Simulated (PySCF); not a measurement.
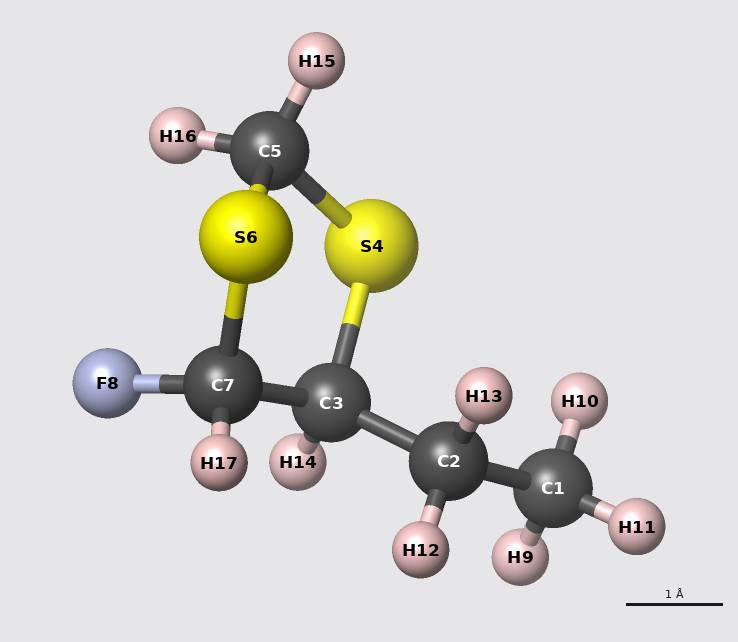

Atoms carry their numbers in the input. Geometry: an end point of a reaction path computed with GFN2-xTB.

Describe the coordination of atom 5.

Answer. C5 has 4 neighbours (S4 at 1.82, S6 at 1.81, H15 at 1.09, H16 at 1.09 Å); the arrangement is tetrahedral.

What is the geometry at C2?

Answer. C2 has 4 neighbours (C1 at 1.52, C3 at 1.53, H12 at 1.09, H13 at 1.09 Å); the arrangement is tetrahedral.

What is the geometry at S4?

Answer. S4 has 2 neighbours (C3 at 1.84, C5 at 1.82 Å); the arrangement is bent.

How are the neighbours of atom 6 arranged?

Answer. S6 has 2 neighbours (C5 at 1.81, C7 at 1.82 Å); the arrangement is bent.

What is the dihedral angle C2–C3–S4–C5?

Answer. 115° in size, that is anticlinal.

Cost: the PBE0/pcSseg-1 NMR shielding run behind this (17 atoms in its input) took 30 s of wall time on one thread of Arm Neoverse V2, with a peak memory of 0.84 GiB. The host was shared with other jobs, which can slow a run.
